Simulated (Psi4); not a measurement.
Single-point calculation, with input and output: P2H4

System: P2H4, SMILES PP.
Method: TPSS/cc-pVTZ, RKS (Psi4 1.11).

The geometry comes from this level: PBE0-D4/def2-TZVP.

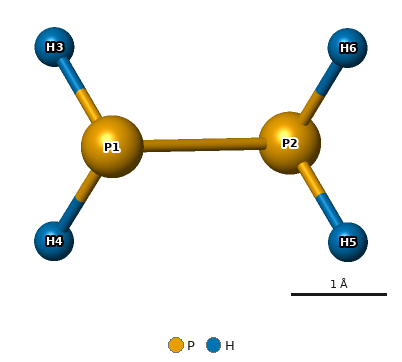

**Figure 1.** The structure as given in the input (ball-and-stick view, seen at a tilt; atoms are numbered from 1 in the order of the input). Bond lengths as drawn: H–P 1.42 Å and P–P 2.23 Å.

Input file (calc.py):
```python
import psi4

psi4.set_memory('1600 MB')
psi4.set_num_threads(1)
psi4.set_output_file('run.log', False)

mol = psi4.geometry("""
0 1
P      0.365100    -1.048800    -0.082300
P     -0.365200     1.049100     0.078100
H     -0.497000    -1.521600     0.945000
H     -0.572100    -1.392900    -1.094900
H      0.502800     1.524600    -0.942900
H      0.566400     1.389600     1.097000
symmetry c1
""")

psi4.set_options({
    'basis': 'cc-pVTZ',
    'puream': True,
    'scf_type': 'pk',
    'dft_radial_points': 99,
    'dft_spherical_points': 590,
    'd_convergence': 1e-10,
    'e_convergence': 1e-10,
})

energy_value, wavefunction = psi4.energy('tpss', return_wfn=True)
print('E =', round(energy_value, 9))
for k, v in sorted(psi4.core.scalar_variables().items()):
    print(f'{k:45s} {v:18.10f}')
```

Run as:
```bash
python calc.py
```

The program's output:
```
h
    h
    h

    -----------------------------------------------------------------------

    Memory:     1.5 GiB
    Threads:    1
                ecpint, einsums, f̶o̶r̶t̶e̶, gauxc, gcp, g̶d̶m̶a̶, geometric, g̶p̶u̶_̶d̶f̶c̶c̶,
                i̶n̶t̶e̶g̶r̶a̶t̶o̶r̶x̶x̶, i̶p̶i̶, libefp, m̶d̶i̶, m̶p̶2̶d̶, m̶r̶c̶c̶, ooo,
                o̶p̶e̶n̶f̶e̶r̶m̶i̶o̶n̶p̶s̶i̶4̶, pcmsolver, p̶s̶i̶4̶f̶o̶c̶k̶c̶i̶, p̶s̶i̶x̶a̶s̶,
                p̶y̶e̶i̶n̶s̶u̶m̶s̶, r̶e̶s̶p̶, s̶i̶m̶i̶n̶t̶, s̶n̶s̶m̶p̶2̶,
                v̶2̶r̶d̶m̶_̶c̶a̶s̶s̶c̶f̶

   => Loading Basis Set <=

    Name: CC-PVTZ
    Role: ORBITAL
    Keyword: BASIS

         ---------------------------------------------------------
                                   SCF
                              RKS Reference
                        1 Threads,   1525 MiB Core
         ---------------------------------------------------------

  ==> Geometry <==

    Molecular point group: c1
    Full point group: C1

    Geometry (in Angstrom), charge = 0, multiplicity = 1:

       Center              X                  Y                   Z               Mass
    ------------   -----------------  -----------------  -----------------  -----------------
         P            0.365145417507    -1.048936252521    -0.080392464712    30.973761998420
         P           -0.365154582493     1.048963747479     0.080007535288    30.973761998420
         H           -0.496954582493    -1.521736252521     0.946907535288     1.007825032230
         H           -0.572054582493    -1.393036252521    -1.092992464712     1.007825032230
         H            0.502845417507     1.524463747479    -0.940992464712     1.007825032230
         H            0.566445417507     1.389463747479     1.098907535288     1.007825032230

  Running in c1 symmetry.

  Rotational constants: A =      2.15258  B =      0.19476  C =      0.19342 [cm^-1]
  Rotational constants: A =  64532.86850  B =   5838.88252  C =   5798.62070 [MHz]
  Nuclear repulsion =   88.619053933149516

  Charge       = 0
  Multiplicity = 1
  Electrons    = 34
  Nalpha       = 17
  Nbeta        = 17

  ==> Algorithm <==

  SCF Algorithm Type is PK.
  DIIS enabled.
  MOM disabled.
  Fractional occupation disabled.
  Guess Type is SAD.
  Energy threshold   = 1.00e-10
  Density threshold  = 1.00e-10
  Integral threshold = 1.00e-12

  ==> Primary Basis <==

  Basis Set: CC-PVTZ
    Blend: CC-PVTZ
    Number of shells: 48
    Number of basis functions: 124
    Number of Cartesian functions: 138
    Spherical Harmonics?: true
    Max angular momentum: 3

  ==> DFT Potential <==

   => LibXC <=

    Version 7.1.2

   => Composite Functional: TPSS <=

    TPSS Meta-GGA XC Functional

    Deriv               =              1
    GGA                 =           TRUE
    Meta                =           TRUE

    Exchange Hybrid     =          FALSE
    MP2 Hybrid          =          FALSE

   => Exchange Functionals <=

    1.0000   XC_MGGA_X_TPSS

   => Correlation Functionals <=

    1.0000   XC_MGGA_C_TPSS

   => LibXC Density Thresholds  <==

    XC_MGGA_C_TPSS:  1.00E-15
    XC_MGGA_X_TPSS:  1.00E-15

   => Molecular Quadrature <=

    Radial Scheme          =       TREUTLER
    Pruning Scheme         =           NONE
    Nuclear Scheme         =       TREUTLER

    Blocking Scheme        =         OCTREE
    BS radius alpha        =              1
    Pruning alpha          =              1
    Radial Points          =             99
    Spherical Points       =            590
    Total Points           =         333260
    Total Blocks           =           2409
    Max Points             =            256
    Max Functions          =            124
    Weights Tolerance      =       1.00E-15

  ==> Integral Setup <==

  Using in-core PK algorithm.
   Calculation information:
      Number of atoms:                   6
      Number of AO shells:              48
      Number of primitives:            152
      Number of atomic orbitals:       138
      Number of basis functions:       124

      Integral cutoff                 1.00e-12
      Number of threads:                 1

  Performing in-core PK
  Using 60070250 doubles for integral storage.
  We computed 674439 shell quartets total.
  Whereas there are 692076 unique shell quartets.

  ==> DiskJK: Disk-Based J/K Matrices <==

    J tasked:                  Yes
    K tasked:                   No
    wK tasked:                  No
    Memory [MiB]:             1029
    Schwarz Cutoff:          1E-12

  Cached 4.2% of DFT collocation blocks in 0.107 [GiB].

  Minimum eigenvalue in the overlap matrix is 2.7386415617E-03.
  Reciprocal condition number of the overlap matrix is 5.0798037667E-04.
    Using symmetric orthogonalization.

  ==> Pre-Iterations <==

  SCF Guess: Superposition of Atomic Densities via on-the-fly atomic UHF (no occupation information).

   -------------------------
    Irrep   Nso     Nmo
   -------------------------
     A        124     124
   -------------------------
    Total     124     124
   -------------------------

  ==> Iterations <==

                        Total Energy        Delta E     RMS |[F,P]|

   @RKS iter SAD:  -684.87642474107781   -6.84876e+02   0.00000e+00
   @RKS iter   1:  -685.09048856103914   -2.14064e-01   3.55818e-03 ADIIS/DIIS
   @RKS iter   2:  -685.09969762593664   -9.20906e-03   3.11731e-03 ADIIS/DIIS
   @RKS iter   3:  -685.17784877530858   -7.81511e-02   5.46161e-04 ADIIS/DIIS
   @RKS iter   4:  -685.18129049929360   -3.44172e-03   7.12164e-05 DIIS
   @RKS iter   5:  -685.18134564485126   -5.51456e-05   1.48726e-05 DIIS
   @RKS iter   6:  -685.18134812066864   -2.47582e-06   3.44508e-06 DIIS
   @RKS iter   7:  -685.18134825362017   -1.32952e-07   4.78147e-07 DIIS
   @RKS iter   8:  -685.18134825605932   -2.43915e-09   1.01632e-07 DIIS
   @RKS iter   9:  -685.18134825616903   -1.09708e-10   4.46946e-08 DIIS
   @RKS iter  10:  -685.18134825619450   -2.54659e-11   1.10252e-09 DIIS
   @RKS iter  11:  -685.18134825619472   -2.27374e-13   9.78801e-10 DIIS
   @RKS iter  12:  -685.18134825619404    6.82121e-13   2.37141e-10 DIIS
   @RKS iter  13:  -685.18134825619290    1.13687e-12   5.22718e-11 DIIS
  Energy and wave function converged.

  ==> Post-Iterations <==

   Electrons on quadrature grid:
      Ntotal   =   33.9999999639 ; deviation = -3.608e-08

    Orbital Energies [Eh]
    ---------------------

    Doubly Occupied:

       1A    -76.622782     2A    -76.622776     3A     -6.377437
       4A     -6.377393     5A     -4.556293     6A     -4.556075
       7A     -4.556050     8A     -4.556046     9A     -4.551629
      10A     -4.551590    11A     -0.635597    12A     -0.542901
      13A     -0.380645    14A     -0.336397    15A     -0.314452
      16A     -0.297771    17A     -0.218327

    Virtual:

      18A     -0.030891    19A     -0.006668    20A     -0.003250
      21A      0.000399    22A      0.047572    23A      0.151872
      24A      0.160983    25A      0.171172    26A      0.178395
      27A      0.181928    28A      0.200940    29A      0.231126
      30A      0.259392    31A      0.269280    32A      0.291365
      33A      0.312677    34A      0.343318    35A      0.368637
      36A      0.395891    37A      0.439960    38A      0.454215
      39A      0.491274    40A      0.536641    41A      0.538198
      42A      0.549292    43A      0.571540    44A      0.722346
      45A      0.740061    46A      0.806780    47A      0.817433
      48A      0.850427    49A      0.874985    50A      0.888358
      51A      0.922337    52A      0.942744    53A      1.030064
      54A      1.087164    55A      1.157112    56A      1.157543
      57A      1.190882    58A      1.210839    59A      1.248377
      60A      1.256445    61A      1.332547    62A      1.343217
      63A      1.360073    64A      1.370698    65A      1.386806
      66A      1.406897    67A      1.438109    68A      1.505731
      69A      1.523818    70A      1.526202    71A      1.532729
      72A      1.612162    73A      1.660624    74A      1.699583
      75A      1.714879    76A      1.753145    77A      1.779151
      78A      1.816367    79A      1.950441    80A      2.010439
      81A      2.016460    82A      2.069211    83A      2.174013
      84A      2.377081    85A      2.378172    86A      2.649384
      87A      2.676993    88A      2.819837    89A      2.847373
      90A      2.919234    91A      3.228139    92A      3.230303
      93A      3.267746    94A      3.311876    95A      3.339588
      96A      3.367183    97A      3.407118    98A      3.445180
      99A      3.559863   100A      3.641559   101A      3.646200
     102A      3.721042   103A      3.732730   104A      3.787513
     105A      3.821573   106A      3.821973   107A      3.831430
     108A      3.838099   109A      3.978990   110A      3.994048
     111A      3.996765   112A      4.050630   113A      4.075406
     114A      4.079967   115A      4.193180   116A      4.247101
     117A      4.249185   118A      4.274652   119A      4.318319
     120A      4.340068   121A      4.800603   122A      4.837610
     123A      5.514966   124A      5.602303

    Final Occupation by Irrep:
              A
    DOCC [    17 ]
    NA   [    17 ]
    NB   [    17 ]

  @RKS Final Energy:  -685.18134825619290

   => Energetics <=

    Nuclear Repulsion Energy =             88.6190539331495160
    One-Electron Energy =               -1122.8128349750406869
    Two-Electron Energy =                 396.9978238399709767
    DFT Exchange-Correlation Energy =     -47.9853910542727249
    Empirical Dispersion Energy =           0.0000000000000000
    VV10 Nonlocal Energy =                  0.0000000000000000
    Total Energy =                       -685.1813482561929050

Computation Completed

Properties will be evaluated at   0.000000,   0.000000,   0.000000 [a0]

Properties computed using the SCF density matrix

 Multipole Moments:

 ------------------------------------------------------------------------------------
     Multipole            Electronic (a.u.)      Nuclear  (a.u.)        Total (a.u.)
 ------------------------------------------------------------------------------------

 L = 1.  Multiply by 2.5417464519 to convert [e a0] to [Debye]
 Dipole X            :         -0.0001976            0.0002725            0.0000749
 Dipole Y            :          0.0007609           -0.0008175           -0.0000566
 Dipole Z            :         -0.0101472            0.0114446            0.0012974
 Magnitude           :                                                    0.0013008

 ------------------------------------------------------------------------------------

	total time  =         76 seconds =       1.27 minutes
```

Standard output:
```
E = -685.181348256
CURRENT ENERGY                                   -685.1813482562
CURRENT REFERENCE ENERGY                         -685.1813482562
DD SOLVATION ENERGY                                 0.0000000000
DFT FUNCTIONAL TOTAL ENERGY                      -685.1813482562
DFT TOTAL ENERGY                                 -685.1813482562
DFT VV10 ENERGY                                     0.0000000000
DFT XC ENERGY                                     -47.9853910543
GRID ELECTRONS ALPHA                               16.9999999820
GRID ELECTRONS BETA                                16.9999999820
GRID ELECTRONS TOTAL                               33.9999999639
NUCLEAR REPULSION ENERGY                           88.6190539331
ONE-ELECTRON ENERGY                             -1122.8128349750
PCM POLARIZATION ENERGY                             0.0000000000
PE ENERGY                                           0.0000000000
SCF ITERATION ENERGY                             -685.1813482562
SCF ITERATIONS                                     13.0000000000
SCF TOTAL ENERGY                                 -685.1813482562
TWO-ELECTRON ENERGY                               396.9978238400
XC GRID RADIAL POINTS                              99.0000000000
XC GRID SPHERICAL POINTS                          590.0000000000
XC GRID TOTAL POINTS                           333260.0000000000
```

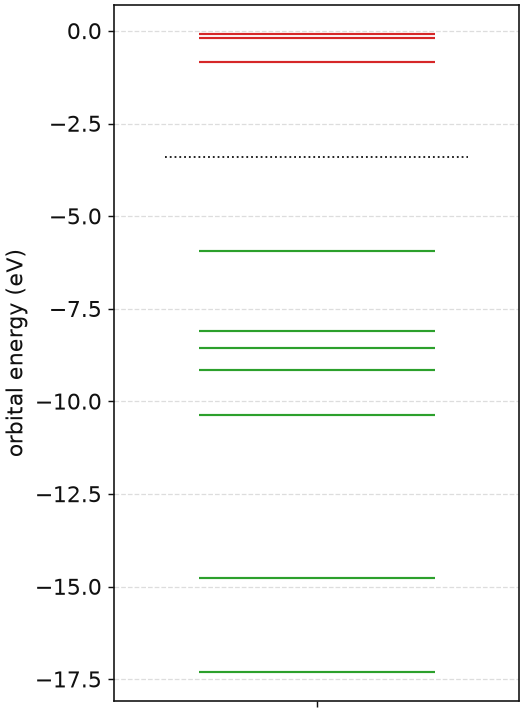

**Figure 2.** Orbital energies near the frontier; the dotted line parts filled from empty levels, and levels within 0.02 eV of each other stand side by side. Highest filled −5.94 eV, lowest empty −0.84 eV, 5.10 eV apart.

Summary:

```csv
quantity,value
outcome,converged
total energy,−685.181348 hartree
basis functions,124
HOMO,−5.94 eV
LUMO,−0.84 eV
dipole moment,0.00 D
hardware,"1 thread of Intel Xeon (Sapphire Rapids), 192 GiB of memory available, shared host"
wall time,78 s
peak memory,0.98 GiB
```
